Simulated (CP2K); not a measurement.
# GFN1-xTB run of C3H6F2 (2,2-difluoropropane)

What is the vertical singlet–triplet gap of C3H6F2 (2,2-difluoropropane) at GFN1-xTB? 

Program for the calculation: CP2K 2026.2.

2 further runs of the same task are left out: 1 that didn't finish, 1 set aside as unsound or not needed.

## Step 1: The structure to begin with

C3H6F2: 11 atoms, total charge 0, spin state singlet. As SMILES, `CC(C)(F)F`. The coordinates come from a GFN2-xTB relaxation.

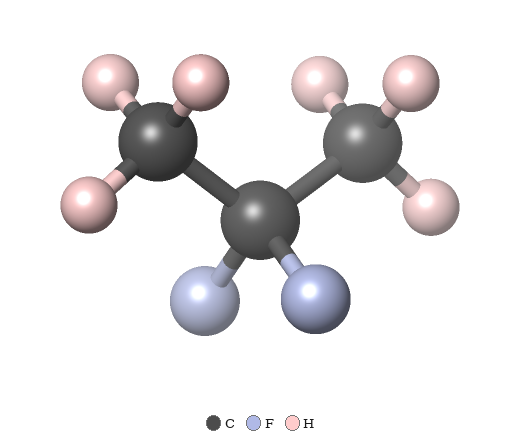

Viewed from a chosen angle; carbon dark grey, fluorine light blue, hydrogen pink.

## Step 2: A single-point energy at GFN1-xTB

Contents of molecule.inp:

```
&GLOBAL
 PROJECT molecule
 RUN_TYPE ENERGY
 PRINT_LEVEL MEDIUM
&END GLOBAL

&FORCE_EVAL
 METHOD QUICKSTEP
 &DFT
  &QS
   METHOD XTB
   EPS_DEFAULT 1.0E-10
   &XTB
    GFN_TYPE 1
    CHECK_ATOMIC_CHARGES F
   &END XTB
  &END QS
  &POISSON
   PERIODIC NONE
   POISSON_SOLVER ANALYTIC
  &END POISSON
  &SCF
   SCF_GUESS ATOMIC
   EPS_SCF 1.0E-07
   MAX_SCF 40
   &OT
    MINIMIZER CG
    PRECONDITIONER FULL_ALL
   &END OT
   &OUTER_SCF
    EPS_SCF 1.0E-07
    MAX_SCF 10
   &END OUTER_SCF
  &END SCF
  &PRINT
   &MOMENTS
    PERIODIC F
    REFERENCE COM
    MAX_MOMENT 1
   &END MOMENTS
   &MO_CUBES
    NLUMO 1
    NHOMO -1
    WRITE_CUBE F
   &END MO_CUBES
   &HIRSHFELD OFF
   &END HIRSHFELD
  &END PRINT
 &END DFT
 &SUBSYS
  &CELL
   ABC 11.7 11.3 11.2
   PERIODIC NONE
  &END CELL
  &COORD
   C      4.600295     6.194360     6.117125
   C      5.916045     6.134820     5.361775
   C      6.782625     4.930850     5.685445
   F      5.667905     6.166360     4.015475
   F      6.626965     7.281200     5.600515
   H      4.052275     7.084910     5.818105
   H      4.795065     6.236430     7.184525
   H      4.007115     5.314680     5.885905
   H      7.042685     4.942970     6.739765
   H      7.692885     4.971570     5.092025
   H      6.242205     4.018800     5.450195
  &END COORD
 &END SUBSYS
&END FORCE_EVAL
```

Run with:

```bash
$ OMP_NUM_THREADS=1 cp2k.psmp -i molecule.inp > molecule.out 2>&1
```

The program printed, cut to the lines that bear on the results:

```text
CP2K| version string:                                       CP2K version 2026.2
[...]
 GLOBAL| Method name                                                        CP2K
[...]
 GLOBAL| Run type                                                         ENERGY
[...]
                             - Atoms:                                         11
[...]
                             - Spherical basis functions:                     32
[...]
 Number of electrons:                                                         32
[...]
     1 OT CG       0.15E+00    0.0     0.08943495       -19.7550796558 -1.98E+01
[...]
    11 OT CG       0.17E+00    0.0     0.00000005       -19.8895468130 -2.52E-12
  *** SCF run converged in    11 steps ***
[...]
 TB_DIPOLE| Moment [Debye]         -0.79182650      -2.01603228       1.89647636
 TB_DIPOLE| Derivative [a.u.]       0.00000000       0.00000000       0.00000000
[...]
 ENERGY| Total FORCE_EVAL ( QS ) energy [hartree]            -19.889546812959843
[...]
```

It took 0.7 s on 1 thread of Arm Neoverse N1, shared host; peak memory 0.15 GiB.

## Step 3: The triplet at the same level

Contents of job.inp:

```
&GLOBAL
 PROJECT job
 RUN_TYPE ENERGY
 PRINT_LEVEL MEDIUM
&END

&FORCE_EVAL
 METHOD Quickstep
 &DFT
  CHARGE 0
  MULTIPLICITY 3
  SPIN_POLARIZED T
  &QS
   METHOD XTB
   EPS_DEFAULT 1.0E-10
   &XTB
    GFN_TYPE 1
    CHECK_ATOMIC_CHARGES F
   &END
  &END
  &POISSON
   PERIODIC NONE
   POISSON_SOLVER ANALYTIC
  &END
  &SCF
   SCF_GUESS ATOMIC
   EPS_SCF 1.0E-07
   MAX_SCF 50
   &OT ON
    MINIMIZER DIIS
    PRECONDITIONER FULL_ALL
   &END
   &OUTER_SCF
    EPS_SCF 1.0E-07
    MAX_SCF 10
   &END
  &END
  &PRINT
   &MOMENTS
    PERIODIC F
    REFERENCE COM
    MAX_MOMENT 1
   &END
   &MO_CUBES
    NLUMO 5
    NHOMO -1
    WRITE_CUBE F
   &END
   &HIRSHFELD OFF
   &END
  &END
 &END
 &SUBSYS
  &CELL
   ABC [angstrom] 11.7 11.3 11.2
   PERIODIC NONE
  &END
  &COORD
   C      4.600295     6.194360     6.117125
   C      5.916045     6.134820     5.361775
   C      6.782625     4.930850     5.685445
   F      5.667905     6.166360     4.015475
   F      6.626965     7.281200     5.600515
   H      4.052275     7.084910     5.818105
   H      4.795065     6.236430     7.184525
   H      4.007115     5.314680     5.885905
   H      7.042685     4.942970     6.739765
   H      7.692885     4.971570     5.092025
   H      6.242205     4.018800     5.450195
  &END
 &END
&END
```

Run with:

```bash
$ OMP_NUM_THREADS=1 cp2k.psmp job.inp > job.out
```

The program printed, cut to the lines that bear on the results:

```text
CP2K| version string:                                       CP2K version 2026.2
[...]
 GLOBAL| Method name                                                        CP2K
[...]
 GLOBAL| Run type                                                         ENERGY
[...]
                             - Atoms:                                         11
[...]
                             - Spherical basis functions:                     32
[...]
 Number of electrons:                                                         17
[...]
     1 OT DIIS     0.15E+00    0.0     0.07096698       -19.3035305484 -1.93E+01
[...]
    19 OT DIIS     0.15E+00    0.0     0.00000008       -19.5314892458 -3.09E-12
  *** SCF run converged in    19 steps ***
[...]
 TB_DIPOLE| Moment [Debye]         -0.13845912      -0.35202040       0.32926563
 TB_DIPOLE| Derivative [a.u.]       0.00000000       0.00000000       0.00000000
[...]
 ENERGY| Total FORCE_EVAL ( QS ) energy [hartree]            -19.531489245814377
[...]
```

Wall time 0.97 s (1 thread of Arm Neoverse N1, shared host); peak memory 0.15 GiB.

## Step 4: Results

At GFN1-xTB:

| quantity | value |
| --- | --- |
| singlet: total energy | -19.88955 Eh |
| singlet: dipole moment (from atomic charges alone) | 2.88 D |
| singlet: HOMO energy | -13.19 eV |
| singlet: dispersion energy | -7.23 kJ/mol |
| triplet: total energy | -19.53149 Eh |
| triplet: dipole moment (from atomic charges alone) | 0.50 D |
| triplet: HOMO energy (highest over α and β) | -3.85 eV |
| triplet: dispersion energy | -7.23 kJ/mol |
| vertical energy of the triplet above the singlet | 9.743 eV |

**Reading.** The method runs without spin polarisation, so open shells lack the exchange term that lowers high spin: such gaps come out too high and can have the wrong sign. At this shape the triplet lies 9.74 eV (940 kJ/mol) above the singlet. The dipole (singlet) comes from point charges on the atoms alone, without atomic dipoles, so it is partial. The dipole (triplet) comes from point charges on the atoms alone, without atomic dipoles, so it is partial.
